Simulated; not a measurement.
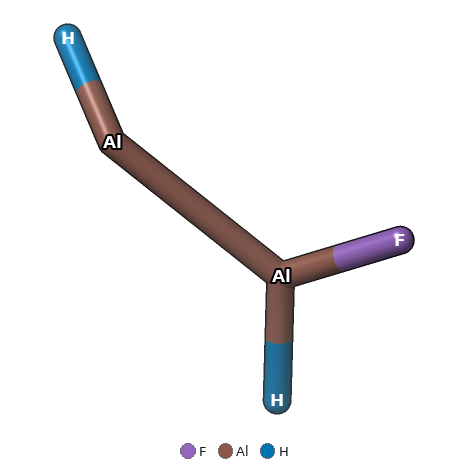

The species is neutral and a spin doublet. Computed geometry: PBE0-D4/def2-TZVP optimisation. No frequency run is at hand to confirm it as a minimum. Properties computed with UKS B3LYP-D4/def2-TZVPP.

Computed properties:

The species is Al2FH2.
- ⟨S²⟩ of the determinant: 0.758

The B3LYP-D4/def2-TZVPP run behind this (5 atoms in its input) took 2.9 s (wall time) on 2 threads of Arm Neoverse V2. The host was shared, and the program was a development build.
